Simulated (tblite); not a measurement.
C6H12OSi2: geometry relaxation (part 1 of 2)

C6H12OSi2, computed with GFN2-xTB geometry optimisation, gas phase (tblite 0.8.0).

It belongs to a series of runs on one base structure; here: constitutional isomer.

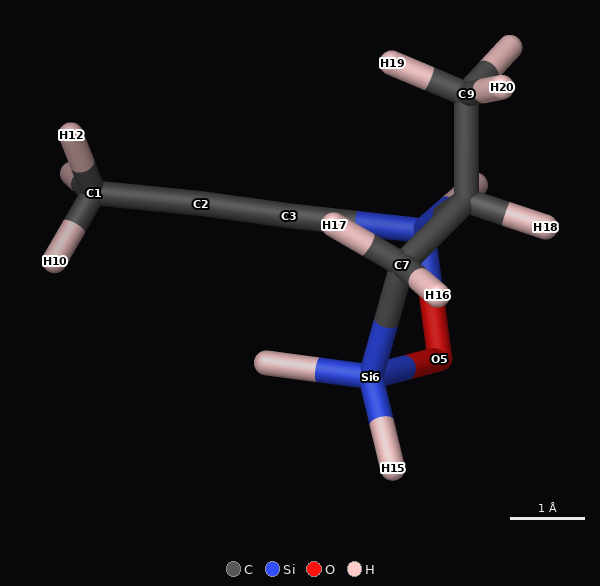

The starting structure (stick view, seen at a tilt; atoms are numbered from 1 in the order of the input).

Input:
```
{"job": {"kind": "relax", "xc": "GFN2-xTB", "basis": "xTB"}, "charge": 0, "multiplicity": 1}
C      3.562100     0.714200    -0.886800
C      2.289200     0.707200    -0.147600
C      1.261500     0.668300     0.487800
Si    -0.332900     0.628200     1.396300
O     -0.302100    -0.903300     2.248900
Si    -0.232500    -1.900900     0.819600
C     -1.361000    -0.979400    -0.386100
C     -1.773600     0.288900     0.302200
C     -2.172100     1.402000    -0.593500
H      3.977200    -0.317600    -0.992500
H      4.302600     1.372900    -0.415500
H      3.328200     1.038100    -1.923900
H     -0.458700     1.765000     2.278300
H      1.125600    -1.740300     0.258300
H     -0.639900    -3.257800     1.057900
H     -2.167500    -1.690400    -0.593500
H     -0.784200    -0.728300    -1.291300
H     -2.656600     0.079300     0.983500
H     -1.455100     1.587500    -1.416700
H     -3.116700     1.083300    -1.115800
H     -2.402700     2.354600    -0.070100
```

The first line tells a small driver script what to run in tblite; the rest is the geometry in Å.

Launch command:
```bash
OMP_NUM_THREADS=1 python <driver script> task.json out
```

Log:
```
step      E/eV     max force
  0    -720.41308    2.937
  1    -720.76408    1.766
  2    -720.89970    1.010
  3    -720.93605    2.392
  4    -721.02627    0.748
  5    -721.09838    0.633
  6    -721.14971    0.747
  7    -721.19805    0.513
  8    -721.24153    0.463
  9    -721.27947    0.489
 10    -721.30865    0.454
 11    -721.33468    0.345
 12    -721.35893    0.378
 13    -721.38227    0.375
 14    -721.40631    0.294
 15    -721.42754    0.344
 16    -721.44338    0.287
 17    -721.45633    0.258
 18    -721.46779    0.198
 19    -721.47749    0.187
 20    -721.48460    0.147
 21    -721.48925    0.157
 22    -721.49272    0.135
 23    -721.49606    0.138
 24    -721.49937    0.119
 25    -721.50227    0.109
 26    -721.50489    0.139
 27    -721.50774    0.154
 28    -721.51088    0.163
 29    -721.51374    0.111
 30    -721.51598    0.093
 31    -721.51802    0.106
 32    -721.52044    0.127
 33    -721.52319    0.139
 34    -721.52564    0.097
 35    -721.52758    0.095
 36    -721.52958    0.112
 37    -721.53223    0.132
 38    -721.53546    0.127
 39    -721.53835    0.127
 40    -721.54173    0.132
 41    -721.54589    0.135
 42    -721.55105    0.180
 43    -721.55632    0.182
 44    -721.56195    0.168
 45    -721.56928    0.202
 46    -721.57833    0.210
 47    -721.58690    0.215
 48    -721.59277    0.278
 49    -721.59608    0.293
 50    -721.60109    0.170
 51    -721.60698    0.126
 52    -721.61219    0.309
 53    -721.61612    0.115
 54    -721.61916    0.135
 55    -721.62274    0.114
 56    -721.62494    0.092
 57    -721.62643    0.074
 58    -721.62776    0.105
 59    -721.62896    0.086
 60    -721.63010    0.089
 61    -721.63110    0.076
 62    -721.63198    0.088
 63    -721.63279    0.070
 64    -721.63382    0.090
 65    -721.63491    0.075
 66    -721.63589    0.072
 67    -721.63666    0.094
 68    -721.63747    0.096
 69    -721.63855    0.101
 70    -721.64000    0.101
 71    -721.64148    0.093
 72    -721.64269    0.141
 73    -721.64365    0.114
 74    -721.64488    0.147
 75    -721.64691    0.099
 76    -721.64846    0.090
 77    -721.64986    0.077
 78    -721.65117    0.090
 79    -721.65278    0.128
 80    -721.65453    0.133
 81    -721.65590    0.096
 82    -721.65665    0.097
 83    -721.65735    0.067
 84    -721.65791    0.068
 85    -721.65883    0.052
 86    -721.65925    0.072
 87    -721.65986    0.042
 88    -721.66023    0.042
 89    -721.66066    0.042
 90    -721.66108    0.064
 91    -721.66143    0.076
 92    -721.66166    0.050
 93    -721.66182    0.026
 94    -721.66199    0.038
 95    -721.66219    0.062
 96    -721.66242    0.065
 97    -721.66262    0.045
 98    -721.66275    0.021
 99    -721.66283    0.021
100    -721.66290    0.026
101    -721.66298    0.019
102    -721.66309    0.024
103    -721.66322    0.029
104    -721.66337    0.033
105    -721.66353    0.031
106    -721.66374    0.034
107    -721.66400    0.030
108    -721.66423    0.031
109    -721.66436    0.018
110    -721.66443    0.018
111    -721.66450    0.022
112    -721.66462    0.032
113    -721.66479    0.041
114    -721.66495    0.033
115    -721.66502    0.020
116    -721.66505    0.017
117    -721.66507    0.023
118    -721.66513    0.021
119    -721.66519    0.021
120    -721.66525    0.016
121    -721.66529    0.016
122    -721.66533    0.019
123    -721.66537    0.019
124    -721.66540    0.011
125    -721.66542    0.008
```

Trajectory as extended XYZ (Å, eV, eV/Å), 11 of the 126 frames kept, from step=0 to step=125:
```
21
Properties=species:S:1:pos:R:3:forces:R:3 step=0 energy=-720.41308
C     3.5621    0.7142   -0.8868   -0.6400  -0.5150  -0.4720
C     2.2892    0.7072   -0.1476    0.6730   0.0240  -0.0410
C     1.2615    0.6683    0.4878    0.6460   0.5480  -0.4850
Si   -0.3329    0.6282    1.3963    0.9160  -0.5950   2.2030
O    -0.3021   -0.9033    2.2489    0.1470   0.3240  -2.9150
Si   -0.2325   -1.9009    0.8196    0.7170   0.5530   1.4570
C    -1.3610   -0.9794   -0.3861    0.1590  -0.9930  -0.3530
C    -1.7736    0.2889    0.3022   -1.2880  -0.1160   0.9440
C    -2.1721    1.4020   -0.5935   -1.4960   0.6550  -1.7070
H     3.9772   -0.3176   -0.9925   -0.3110   0.7020   0.3700
H     4.3026    1.3729   -0.4155   -0.3320  -0.2130  -0.1900
H     3.3282    1.0381   -1.9239    0.2980   0.0910   0.5880
H    -0.4587    1.7650    2.2783    0.0000   0.0090   0.3360
H     1.1256   -1.7403    0.2583   -0.2010  -0.5050   0.3010
H    -0.6399   -3.2578    1.0579   -0.0970  -0.2170   0.3770
H    -2.1675   -1.6904   -0.5935   -0.2000   0.5890  -0.6080
H    -0.7842   -0.7283   -1.2913   -0.5140  -0.2630   0.1220
H    -2.6566    0.0793    0.9835    0.7150   0.0860  -0.5990
H    -1.4551    1.5875   -1.4167   -0.1090   0.0230   0.6630
H    -3.1167    1.0833   -1.1158    0.5720   0.4760   0.2780
H    -2.4027    2.3546   -0.0701    0.3430  -0.6660  -0.2680
21
Properties=species:S:1:pos:R:3:forces:R:3 step=12 energy=-721.35893
C     3.5337    0.7235   -0.8945   -0.0820   0.0260  -0.0550
C     2.2935    0.7973   -0.1493    0.0730   0.1290   0.0880
C     1.2856    0.9799    0.4905   -0.0490  -0.0360  -0.1310
Si   -0.2846    0.6883    1.4311    0.1040   0.0450  -0.1580
O    -0.1130   -0.8567    1.9830    0.0020  -0.1220   0.1220
Si   -0.2180   -1.9798    0.7925   -0.1720   0.0990  -0.1970
C    -1.3973   -1.0306   -0.4233    0.0410   0.0620   0.1790
C    -1.7775    0.2888    0.2926    0.1670  -0.0150   0.1110
C    -2.2112    1.3977   -0.6584   -0.0350  -0.1600   0.0150
H     3.9118   -0.2975   -0.9405   -0.0720  -0.0200   0.1460
H     4.2876    1.3646   -0.4386   -0.0080  -0.0160   0.0180
H     3.3568    1.0556   -1.9144    0.0110   0.0980  -0.1230
H    -0.4387    1.6214    2.5345   -0.0760  -0.1450   0.0780
H     1.1628   -2.0774    0.3148   -0.1030  -0.1180  -0.1730
H    -0.6740   -3.2432    1.3527   -0.1320   0.1150   0.1130
H    -2.3162   -1.5528   -0.7278    0.3730  -0.0210   0.0580
H    -0.8350   -0.7934   -1.3380   -0.1870  -0.0500   0.1780
H    -2.6116    0.0674    0.9825    0.1020   0.0530  -0.2340
H    -1.4341    1.5788   -1.3997    0.0080   0.1340   0.0990
H    -3.1202    1.1304   -1.1954   -0.0530  -0.0530  -0.0070
H    -2.4094    2.3094   -0.0947    0.0870  -0.0050  -0.1300
21
Properties=species:S:1:pos:R:3:forces:R:3 step=25 energy=-721.50227
C     3.5184    0.7927   -0.9002    0.0360   0.0080  -0.0600
C     2.2829    0.9671   -0.1721    0.0680   0.0090   0.0120
C     1.2536    1.1080    0.4414    0.0210   0.0600   0.0190
Si   -0.2433    0.6925    1.4368    0.0110  -0.0600  -0.0280
O     0.0572   -0.8621    1.9049    0.0060  -0.0300   0.0250
Si   -0.2491   -2.0215    0.7952    0.0240  -0.0180   0.0250
C    -1.3688   -1.0310   -0.3964   -0.0220   0.0130  -0.0070
C    -1.7279    0.2982    0.2946   -0.0390   0.0490   0.0150
C    -2.1760    1.3817   -0.6804    0.0080   0.0140  -0.0400
H     3.7975   -0.2602   -0.8651    0.0200  -0.0230   0.0160
H     4.3241    1.3827   -0.4661   -0.0390   0.0420   0.0680
H     3.3981    1.0823   -1.9416   -0.0470   0.0550  -0.0800
H    -0.4808    1.4097    2.6793    0.0160   0.0330  -0.0540
H     1.0204   -2.3745    0.1528   -0.0860  -0.0430   0.0450
H    -0.8626   -3.1000    1.5609   -0.0250   0.0160  -0.0450
H    -2.2666   -1.5687   -0.6993   -0.0830   0.0010  -0.0040
H    -0.8264   -0.8104   -1.3172    0.0710   0.0070  -0.0130
H    -2.5770    0.1020    0.9580   -0.0470  -0.0390   0.0640
H    -1.4018    1.6069   -1.4097    0.1060  -0.0080   0.0250
H    -3.0657    1.0754   -1.2299   -0.0250  -0.0630   0.0060
H    -2.4151    2.3006   -0.1465    0.0270  -0.0200   0.0120
21
Properties=species:S:1:pos:R:3:forces:R:3 step=38 energy=-721.53546
C     3.5260    0.8761   -0.9239   -0.0370   0.0270  -0.0120
C     2.2904    1.0326   -0.1876    0.0610   0.0080   0.0130
C     1.2704    1.1684    0.4446    0.0480  -0.1060  -0.0500
Si   -0.2081    0.6632    1.4261    0.0650   0.0220   0.0060
O     0.1253   -0.8987    1.8491   -0.0010  -0.0080   0.0940
Si   -0.3312   -2.0863    0.8221   -0.0700   0.0670  -0.0280
C    -1.3891   -1.0431   -0.3765   -0.0270  -0.0290  -0.0520
C    -1.7183    0.2880    0.3231   -0.0080  -0.0950  -0.0140
C    -2.1233    1.3582   -0.6800    0.0000  -0.0490   0.0090
H     3.8082   -0.1796   -0.8883    0.0310   0.1110  -0.0250
H     4.3220    1.4753   -0.4777   -0.0680  -0.0340  -0.0320
H     3.3926    1.1729   -1.9653    0.0180   0.0080   0.0450
H    -0.4497    1.4103    2.6485    0.0160  -0.0300   0.0490
H     0.8618   -2.6062    0.1630    0.0400  -0.0430   0.0270
H    -1.0530   -3.0697    1.6204   -0.0100   0.0220   0.0250
H    -2.2963   -1.5395   -0.7253   -0.0240   0.0200   0.0270
H    -0.8040   -0.8173   -1.2723    0.0280  -0.0420   0.0120
H    -2.5652    0.1062    0.9966   -0.0340   0.0320  -0.0320
H    -1.2944    1.5639   -1.3562   -0.0550   0.0560   0.0030
H    -2.9751    1.0152   -1.2686    0.0090   0.0860  -0.0250
H    -2.3979    2.2817   -0.1723    0.0160  -0.0210  -0.0410
21
Properties=species:S:1:pos:R:3:forces:R:3 step=50 energy=-721.60109
C     3.5789    1.1105   -1.0015    0.0030  -0.0120  -0.0430
C     2.3618    1.0467   -0.2265   -0.0520  -0.0340   0.0370
C     1.3319    0.9522    0.3942    0.0570   0.0640   0.0160
Si   -0.1514    0.5403    1.4118   -0.0190  -0.0590   0.0510
O     0.0564   -1.0268    1.8944    0.0220  -0.0220  -0.0890
Si   -0.5420   -2.2109    0.9310   -0.0850   0.0560  -0.0120
C    -1.4383   -1.1060   -0.3487   -0.0010   0.0280  -0.0600
C    -1.6945    0.2570    0.3167    0.0390   0.0420   0.0310
C    -2.0114    1.3501   -0.7005    0.0420  -0.0500   0.0340
H     3.9998    0.1079   -1.0718    0.0520  -0.0060  -0.0150
H     4.3121    1.7706   -0.5400   -0.0530   0.0140   0.0590
H     3.3624    1.4720   -2.0047   -0.0010   0.0360  -0.0690
H    -0.3024    1.3343    2.6206   -0.0120  -0.0220   0.0280
H     0.5635   -3.0116    0.3968   -0.0750   0.1500   0.0290
H    -1.4449   -2.9834    1.7753   -0.0390  -0.0330   0.0370
H    -2.3688   -1.5063   -0.7495   -0.0370  -0.1260   0.0260
H    -0.7869   -0.9387   -1.2082    0.0910  -0.0560  -0.0520
H    -2.5694    0.1420    0.9688    0.0410   0.0310   0.0290
H    -1.1221    1.5816   -1.2873   -0.0910   0.0200  -0.0200
H    -2.8058    1.0315   -1.3793    0.0590   0.0440   0.0490
H    -2.3378    2.2589   -0.1923    0.0620  -0.0640  -0.0650
```

The GFN2-xTB geometry optimisation behind this (21 atoms in its input) took 2.2 s (wall time) on one thread of Arm Neoverse N1, with a peak memory of 0.18 GiB. The host was shared with other jobs.
